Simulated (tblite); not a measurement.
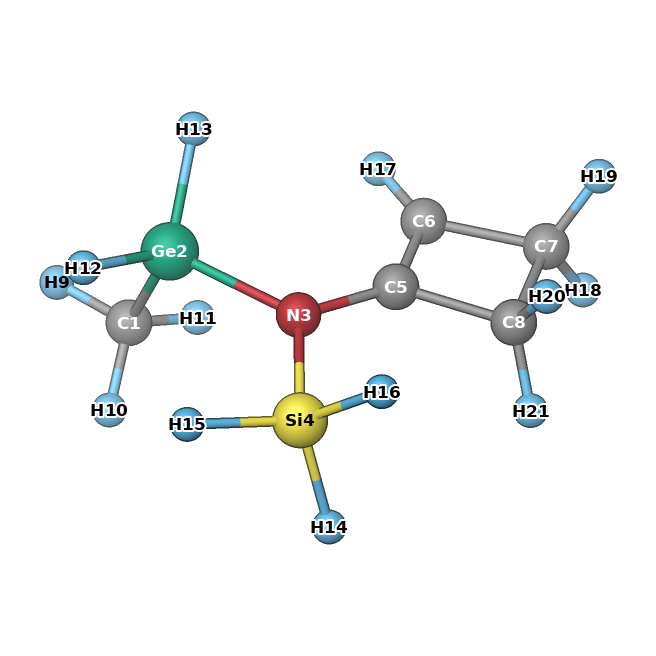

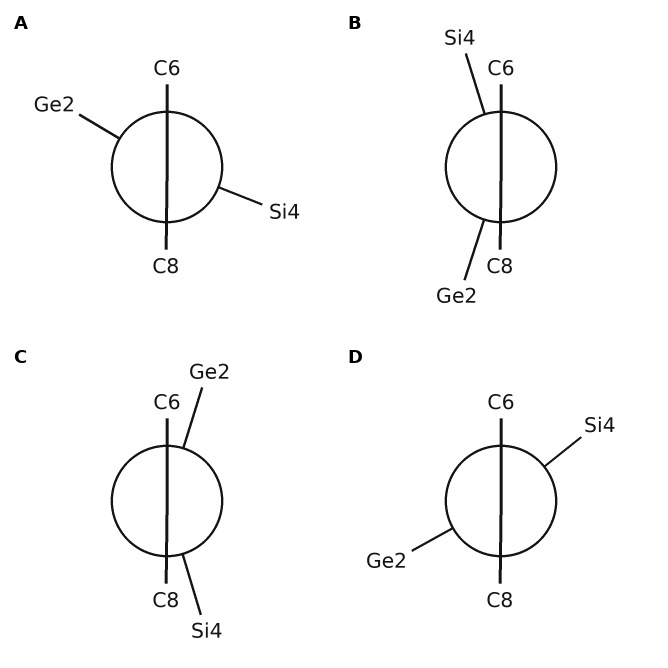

Atoms fade into the background with distance from the viewer. Bonds that would overlap in a projection are set slightly apart. The computed structure is the end point of a GFN2-xTB optimisation. A GFN2-xTB frequency run at this geometry shows a minimum.

Which Newman projection shows the view along C5–N3, with C5 in front?

C. The torsion angle C8–C5–N3–Ge2 is 180°, antiperiplanar (anti).

Timing: the GFN2-xTB harmonic vibrations run behind this (21 atoms in its input) took 1 s on one thread of Arm Neoverse V1, with a peak memory of 0.18 GiB. The host was shared with other jobs, which can slow a run.
